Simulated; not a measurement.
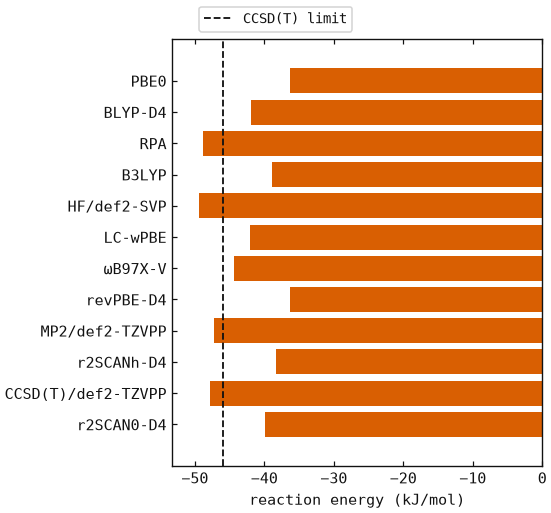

Electronic reaction energy of CH₅BS (BSC) + CH₉NSi₂ (CN[SiH2][SiH3]) → CH₁₀BNSi₂ (BN(C)[SiH2][SiH3]) + CH₄S (CS) (SMILES in brackets) at several levels (functionals in def2-TZVPP unless a basis is named), isolated molecules at PBE0-D4 triple-zeta geometries, minima by their frequencies, no zero-point or thermal terms. The line is frozen-core CCSD(T) at the basis limit (MP2 extrapolated from triple and quadruple zeta, plus CCSD(T) less MP2 in a smaller set). RPA holds a correlation term that converges slowly with the basis, so part of the distance to the limit is basis error. No dispersion term is added to PBE0, B3LYP and LC-wPBE. The distance of HF/def2-SVP, MP2/def2-TZVPP and CCSD(T)/def2-TZVPP to the limit includes basis error.

What do zero-point energy and temperature add?

Answer. Zero-point change −2.3 kJ/mol; at 298.15 K and 1 bar the CCSD(T) limit plus thermal terms gives an enthalpy of reaction of −49.4 and a free energy of −42.5 kJ/mol (harmonic PBE0-D4 modes, ideal gas).

Give the values.

Answer.
```tsv
level	kJ/mol	less CCSD(T) limit
PBE0	−36.3	9.6
BLYP-D4	−42.0	4.0
RPA	−48.8	−2.9
B3LYP	−38.9	7.0
HF/def2-SVP	−49.4	−3.4
LC-wPBE	−42.0	3.9
ωB97X-V	−44.4	1.5
revPBE-D4	−36.2	9.7
MP2/def2-TZVPP	−47.3	−1.4
r2SCANh-D4	−38.4	7.6
CCSD(T)/def2-TZVPP	−47.8	−1.9
r2SCAN0-D4	−40.0	6.0
CCSD(T) limit	−45.9	0.0
```

Caveats: one conformer of each flexible molecule.
